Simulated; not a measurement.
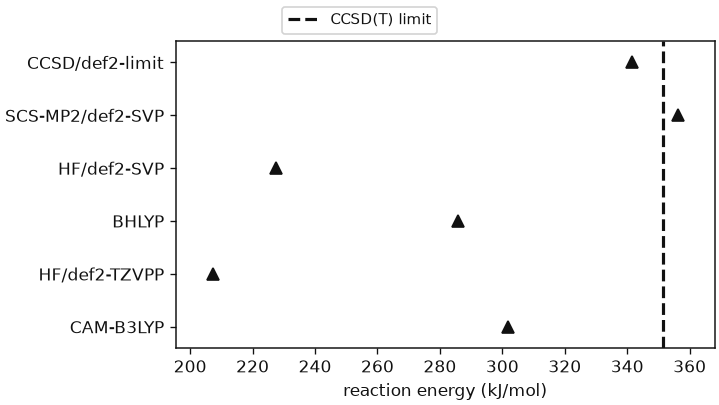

Electronic reaction energy of C₂H₆BrFGaN (C[N](C)[Ga]([F])[Br]) → GaBrF ([F][Ga][Br]) [doublet] + C₂H₆N (C[N]C) [doublet] (SMILES in brackets) at several levels (functionals in def2-TZVPP unless a basis is named), isolated molecules at PBE0-D4 triple-zeta geometries, minima by their frequencies, no zero-point or thermal terms. The line is frozen-core CCSD(T) at the basis limit (MP2 extrapolated from triple and quadruple zeta, plus CCSD(T) less MP2 in a smaller set). The distance of SCS-MP2/def2-SVP and HF/def2-SVP to the limit includes basis error. The limit lies 12.2 kJ/mol from CCSD(T)/def2-TZVPP, so the line itself is uncertain by a part of that.

**Which level comes closest to the line (CCSD(T) limit), and which misses most?**

Closest SCS-MP2/def2-SVP (356.2 kJ/mol), against 351.5 kJ/mol; farthest HF/def2-TZVPP (207.3 kJ/mol).

**Give the values.**

| level | kJ/mol | less CCSD(T) limit |
| --- | --- | --- |
| CCSD/def2-limit | 341.5 | −10.0 |
| SCS-MP2/def2-SVP | 356.2 | 4.6 |
| HF/def2-SVP | 227.4 | −124.1 |
| BHLYP | 285.9 | −65.6 |
| HF/def2-TZVPP | 207.3 | −144.3 |
| CAM-B3LYP | 301.8 | −49.8 |
| CCSD(T) limit | 351.5 | 0.0 |

Note: no scalar relativity up to krypton; outer-core shells are correlated without core-valence functions, which makes the correlated values less sure; one conformer of each flexible molecule.
